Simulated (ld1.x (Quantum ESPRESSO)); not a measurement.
Run report: Pa, pseudopotential generation

- system: protactinium (Pa, Z = 91), core [Xe] 4f14 5d10, reference valence 5f1 6s2 6p6 6d2 7s2 7p0, valence charge 13.
- method: TM potential, LDA (PZ), scalar-relativistic, made with ld1.x (Quantum ESPRESSO) 7.5

**The input**
```
 &input
   title='Pa', zed=91., rel=1, dft='PZ', iswitch=3,
   config='[Rn] 5f1 6d2 7s2 7p0',
   nld=4, rlderiv=3.50, eminld=-6.0, emaxld=5.0, deld=0.02
 /
 &inputp
   pseudotype=2, tm=.true., lloc=0,
   nlcc=.true.,
   file_pseudopw='Pa.UPF', file_wfcaegen='ae.wfc', file_wfcncgen='nc.wfc', file_beta='beta', file_chi='chi'
 /
4
6P  2  1   6.00   0.00  3.20  3.20  0.0
6D  3  2   2.00   0.00  2.95  2.95  0.0
5F  4  3   1.00   0.00  1.70  1.70  0.0
6S  1  0   2.00   0.00  2.35  2.35  0.0
 &test
   configts(1)='5f1 6s2 6p6 6d2 7s2 7p0'
 /
```

Hardware: 1 CPU thread, shared host.

Run as:
```bash
ld1.x < Pa.in > Pa.out
```

**Output**
```
     Program LD1 v.7.5
     --------------------------- All-electron run ----------------------------

     Pa
     scalar relativistic calculation

     atomic number is 91.00
     dft =PZ   lsd =0 sic =0 latt =0  beta=0.20 tr2=1.0E-14
     Exchange-correlation= PZ
                           (   1   1   0   0   0   0   0)
     mesh =1291 r(mesh) = 100.90107 a.u. xmin = -7.00 dx = 0.01250
     1 Ry =  13.60569312 eV, c = 137.03599908

     n l     nl                  e(Ry)          e(Ha)          e(eV)
     1 0     1S 1( 2.00)     -8303.4702     -4151.7351   -112974.4677
     2 0     2S 1( 2.00)     -1546.3779      -773.1890    -21039.5433
     2 1     2P 1( 6.00)     -1289.2379      -644.6190    -17540.9754
     3 0     3S 1( 2.00)      -389.1461      -194.5730     -5294.6023
     3 1     3P 1( 6.00)      -317.6097      -158.8049     -4321.3006
     4 0     4S 1( 2.00)       -98.5946       -49.2973     -1341.4480
     4 1     4P 1( 6.00)       -75.2237       -37.6118     -1023.4705
     3 2     3D 1(10.00)      -254.6043      -127.3022     -3464.0684
     5 0     5S 1( 2.00)       -21.9923       -10.9962      -299.2205
     5 1     5P 1( 6.00)       -14.7919        -7.3960      -201.2543
     4 2     4D 1(10.00)       -51.4006       -25.7003      -699.3409
     6 0     6S 1( 2.00)        -3.5719        -1.7859       -48.5975
     5 2     5D 1(10.00)        -7.1491        -3.5745       -97.2683
     4 3     4F 1(14.00)       -26.0025       -13.0013      -353.7824
     6 1     6P 1( 6.00)        -1.8024        -0.9012       -24.5235
     5 3     5F 1( 1.00)        -0.3898        -0.1949        -5.3033
     6 2     6D 1( 2.00)        -0.2387        -0.1194        -3.2481
     7 0     7S 1( 2.00)        -0.3435        -0.1717        -4.6732
     7 1     7P 1( 0.00)        -0.0973        -0.0487        -1.3239

     final scf error:  1.2E-16 reached in  41 iterations

     Etot =  -54384.460084 Ry,  -27192.230042 Ha, -739938.274563 eV

     Ekin =   63734.792516 Ry,   31867.396258 Ha,  867156.028227 eV
     Encl = -137484.977750 Ry,  -68742.488875 Ha,-1870578.416292 eV
     Eh   =   20263.573770 Ry,   10131.786885 Ha,  275699.966296 eV
     Exc  =    -897.848620 Ry,    -448.924310 Ha,  -12215.852794 eV

     normalization and overlap integrals

     s(1S/1S) =  1.000000  <r> =   0.0139  <r2> =    0.0003  r(max) =   0.0082
     s(2S/2S) =  1.000000  <r> =   0.0582  <r2> =    0.0040  r(max) =   0.0492
     s(2P/2P) =  1.000000  <r> =   0.0541  <r2> =    0.0036  r(max) =   0.0419
     s(3S/3S) =  1.000000  <r> =   0.1503  <r2> =    0.0259  r(max) =   0.1390
     s(3P/3P) =  1.000000  <r> =   0.1543  <r2> =    0.0276  r(max) =   0.1407
     s(4S/4S) =  1.000000  <r> =   0.3260  <r2> =    0.1199  r(max) =   0.3093
     s(4P/4P) =  1.000000  <r> =   0.3509  <r2> =    0.1398  r(max) =   0.3293
     s(3D/3D) =  1.000000  <r> =   0.1403  <r2> =    0.0230  r(max) =   0.1152
     s(5S/5S) =  1.000000  <r> =   0.6811  <r2> =    0.5184  r(max) =   0.6467
     s(5P/5P) =  1.000000  <r> =   0.7670  <r2> =    0.6602  r(max) =   0.7147
     s(4D/4D) =  1.000000  <r> =   0.3644  <r2> =    0.1528  r(max) =   0.3334
     s(6S/6S) =  1.000000  <r> =   1.4903  <r2> =    2.4792  r(max) =   1.3691
     s(5D/5D) =  1.000000  <r> =   0.9037  <r2> =    0.9271  r(max) =   0.8099
     s(4F/4F) =  1.000000  <r> =   0.3622  <r2> =    0.1539  r(max) =   0.2906
     s(6P/6P) =  1.000000  <r> =   1.8278  <r2> =    3.7578  r(max) =   1.6309
     s(5F/5F) =  1.000000  <r> =   1.4857  <r2> =    2.7370  r(max) =   1.0932
     s(6D/6D) =  1.000000  <r> =   3.0692  <r2> =   11.1450  r(max) =   2.3730
     s(7S/7S) =  1.000000  <r> =   3.9584  <r2> =   17.6790  r(max) =   3.4098
     s(7P/7P) =  1.000000  <r> =   5.7779  <r2> =   38.1840  r(max) =   4.8387

     ------------------------ End of All-electron run ------------------------

     --------------------- Generating NC pseudopotential ---------------------

      Generating local pot.: lloc=0, matching radius rcloc =   2.3500

      Computing core charge for nlcc:

       r > 1.21 : true rho core
       r < 1.21 : rho core = a sin(br)/r    a=  16.69  b=   2.23

      Integrated core pseudo-charge :  13.45

      Wfc   6P  rcut= 3.203  Using Troullier-Martins method

      Wfc   6D  rcut= 2.972  Using Troullier-Martins method

      Wfc   5F  rcut= 1.715  Using Troullier-Martins method

     ------------------- End of pseudopotential generation -------------------

     --------------------------- All-electron run ----------------------------

     Pa
     scalar relativistic calculation

     atomic number is 91.00
     dft =PZ   lsd =0 sic =0 latt =0  beta=0.20 tr2=1.0E-14
     Exchange-correlation= PZ
                           (   1   1   0   0   0   0   0)
     mesh =1291 r(mesh) = 100.90107 a.u. xmin = -7.00 dx = 0.01250
     1 Ry =  13.60569312 eV, c = 137.03599908

     n l     nl                  e(Ry)          e(Ha)          e(eV)
     1 0     1S 1( 2.00)     -8303.4702     -4151.7351   -112974.4677
     2 0     2S 1( 2.00)     -1546.3779      -773.1890    -21039.5433
     2 1     2P 1( 6.00)     -1289.2379      -644.6190    -17540.9754
     3 0     3S 1( 2.00)      -389.1461      -194.5730     -5294.6023
     3 1     3P 1( 6.00)      -317.6097      -158.8049     -4321.3006
     4 0     4S 1( 2.00)       -98.5946       -49.2973     -1341.4480
     4 1     4P 1( 6.00)       -75.2237       -37.6118     -1023.4705
     3 2     3D 1(10.00)      -254.6043      -127.3022     -3464.0684
     5 0     5S 1( 2.00)       -21.9923       -10.9962      -299.2205
     5 1     5P 1( 6.00)       -14.7919        -7.3960      -201.2543
     4 2     4D 1(10.00)       -51.4006       -25.7003      -699.3409
     6 0     6S 1( 2.00)        -3.5719        -1.7859       -48.5975
     5 2     5D 1(10.00)        -7.1491        -3.5745       -97.2683
     4 3     4F 1(14.00)       -26.0025       -13.0013      -353.7824
     6 1     6P 1( 6.00)        -1.8024        -0.9012       -24.5235
     5 3     5F 1( 1.00)        -0.3898        -0.1949        -5.3033
     6 2     6D 1( 2.00)        -0.2387        -0.1194        -3.2481
     7 0     7S 1( 2.00)        -0.3435        -0.1717        -4.6732
     7 1     7P 1( 0.00)        -0.0973        -0.0487        -1.3239

     final scf error:  1.2E-16 reached in  41 iterations

     Etot =  -54384.460084 Ry,  -27192.230042 Ha, -739938.274563 eV

     Ekin =   63734.792516 Ry,   31867.396258 Ha,  867156.028227 eV
     Encl = -137484.977750 Ry,  -68742.488875 Ha,-1870578.416292 eV
     Eh   =   20263.573770 Ry,   10131.786885 Ha,  275699.966296 eV
     Exc  =    -897.848620 Ry,    -448.924310 Ha,  -12215.852794 eV

     normalization and overlap integrals

     s(1S/1S) =  1.000000  <r> =   0.0139  <r2> =    0.0003  r(max) =   0.0082
     s(2S/2S) =  1.000000  <r> =   0.0582  <r2> =    0.0040  r(max) =   0.0492
     s(2P/2P) =  1.000000  <r> =   0.0541  <r2> =    0.0036  r(max) =   0.0419
     s(3S/3S) =  1.000000  <r> =   0.1503  <r2> =    0.0259  r(max) =   0.1390
     s(3P/3P) =  1.000000  <r> =   0.1543  <r2> =    0.0276  r(max) =   0.1407
     s(4S/4S) =  1.000000  <r> =   0.3260  <r2> =    0.1199  r(max) =   0.3093
     s(4P/4P) =  1.000000  <r> =   0.3509  <r2> =    0.1398  r(max) =   0.3293
     s(3D/3D) =  1.000000  <r> =   0.1403  <r2> =    0.0230  r(max) =   0.1152
     s(5S/5S) =  1.000000  <r> =   0.6811  <r2> =    0.5184  r(max) =   0.6467
     s(5P/5P) =  1.000000  <r> =   0.7670  <r2> =    0.6602  r(max) =   0.7147
     s(4D/4D) =  1.000000  <r> =   0.3644  <r2> =    0.1528  r(max) =   0.3334
     s(6S/6S) =  1.000000  <r> =   1.4903  <r2> =    2.4792  r(max) =   1.3691
     s(5D/5D) =  1.000000  <r> =   0.9037  <r2> =    0.9271  r(max) =   0.8099
     s(4F/4F) =  1.000000  <r> =   0.3622  <r2> =    0.1539  r(max) =   0.2906
     s(6P/6P) =  1.000000  <r> =   1.8278  <r2> =    3.7578  r(max) =   1.6309
     s(5F/5F) =  1.000000  <r> =   1.4857  <r2> =    2.7370  r(max) =   1.0932
     s(6D/6D) =  1.000000  <r> =   3.0692  <r2> =   11.1450  r(max) =   2.3730
     s(7S/7S) =  1.000000  <r> =   3.9584  <r2> =   17.6790  r(max) =   3.4098
     s(7P/7P) =  1.000000  <r> =   5.7779  <r2> =   38.1840  r(max) =   4.8387

     ------------------------ End of All-electron run ------------------------

     Computing logarithmic derivative in   3.51806

       Warning: n=4, l=3 expected 0 nodes, found 1
       Setting wfc to zero for this iteration
       (This warning will only be printed once per wavefunction)

       Warning: n=2, l=1 expected 0 nodes, found 1
       Setting wfc to zero for this iteration
       (This warning will only be printed once per wavefunction)

       Warning: n=2, l=0 expected 1 nodes, found 0
       Setting wfc to zero for this iteration
       (This warning will only be printed once per wavefunction)

 %%%%%%%%%%%%%%%%%%%%%%%%%%%%%%%%%%%%%%%%%%%%%%%%%%%%%%%%%%%%%%%%%%%%%%%%%%%%%%
     Error in routine run_pseudo (1):
     Errors in PS-KS equation
 %%%%%%%%%%%%%%%%%%%%%%%%%%%%%%%%%%%%%%%%%%%%%%%%%%%%%%%%%%%%%%%%%%%%%%%%%%%%%%

     stopping ...
```

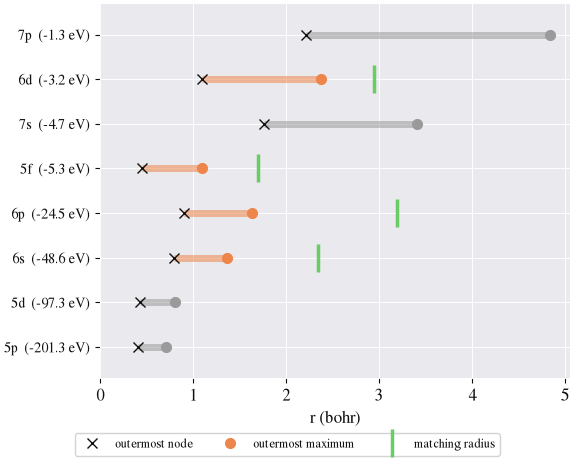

Fig. 1: Outer shells of the all-electron reference atom: each bar runs from the outermost node (or the nucleus) to the outermost maximum of u(r); the tick is the radius chosen for the pseudo-wave. Shells without a tick have no pseudo-wave of their own. Levels, nodes and maxima are from ld1.x, scalar-relativistic.

- Radii against the shells: 6s: 2.35 bohr, outside the maximum; 6p: 3.20 bohr, outside the maximum; 5f: 1.70 bohr, outside the maximum; 6d: 2.95 bohr, outside the maximum.

**What the run reported**

- outcome: ended with an error
- wall time: 1 s

**Diagnosis**

The generator stopped with the message “run_pseudo: Errors in PS-KS equation”. In words: the pseudo-atom solver did not find the valence states with the expected number of nodes, which is the usual sign of a ghost state.
